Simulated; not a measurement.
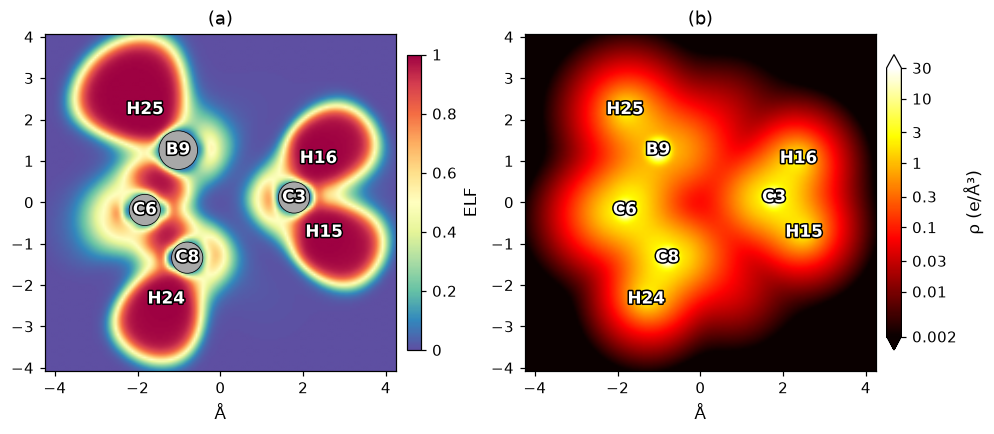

The picture shows: C9H16B (charge −1). (a) ELF; (b) total electron density on the plane of atoms H15, C3 and H16. Grey discs cover the atomic cores in the ELF map.

Geometry: PBE-D4/def2-SVP; not at a stationary point (largest force 0.5 eV/Å).

Method: RKS PBE0-D4/def2-TZVP.

```xyz
26

C     0.0121   -1.7671   -0.0035
C    -0.0354   -0.0375   -1.8515
C    -1.7671    0.0026   -0.0054
C     0.0091    0.0110    1.7671
C    -0.0382    1.8514    0.0295
C     1.8516   -0.0281    0.0313
C    -0.8943   -0.9001   -0.9040
C     0.9104   -0.8912    0.8966
B     0.9444    0.9486   -0.9514
C    -0.8971    0.9064    0.8948
H     0.6486   -2.4255   -0.6381
H    -0.6155   -2.4414    0.6289
H     0.5539   -0.7116   -2.5213
H    -0.7119    0.5473   -2.5227
H    -2.4389   -0.6280    0.6268
H    -2.4282    0.6349   -0.6415
H    -0.6187   -0.6196    2.4428
H     0.6434    0.6494    2.4241
H    -0.7147    2.5195   -0.5590
H     0.5493    2.5248    0.7016
H     2.5236   -0.7016   -0.5561
H     2.5213    0.5635    0.7034
H    -1.5765   -1.5866   -1.4684
H     1.4798   -1.5716    1.5808
H     1.6703    1.6779   -1.6826
H    -1.5813    1.4728    1.5777
```

Question: What does the map show?

Answer: The plane passes through C, B and H nuclei.
C–C (1.54 Å): ρ is about 1.6 e/Å³ halfway; the ELF peaks at about 0.95 between the atoms (a shared electron pair).
C–B (1.66 Å): the density is about 1.2 e/Å³ at the midpoint; the ELF peaks at about 0.95 between the atoms; a shared electron pair.
C–H (1.11 Å): the density is about 1.9 e/Å³ at the midpoint; the ELF climbs to about 1 towards the hydrogen, as it does in any bond to H; a covalent bond by its length.
B–H (1.26 Å): ρ is about 1 e/Å³ halfway; the ELF climbs to about 1 towards the hydrogen; a covalent bond by its length.

The PBE0-D4/def2-TZVP single point behind this (26 atoms in its input) needed 5.5 s of wall time on one NVIDIA H100 GPU, with 2 threads of AMD EPYC 7R13. Command: `dft run in.yaml --threads 2 --pin off --events-out ev --progress --plain --max-ram 32768MiB --backend cuda --devices 0, --max-vram 18GiB`. The host and GPU were shared, and the program was a development build.
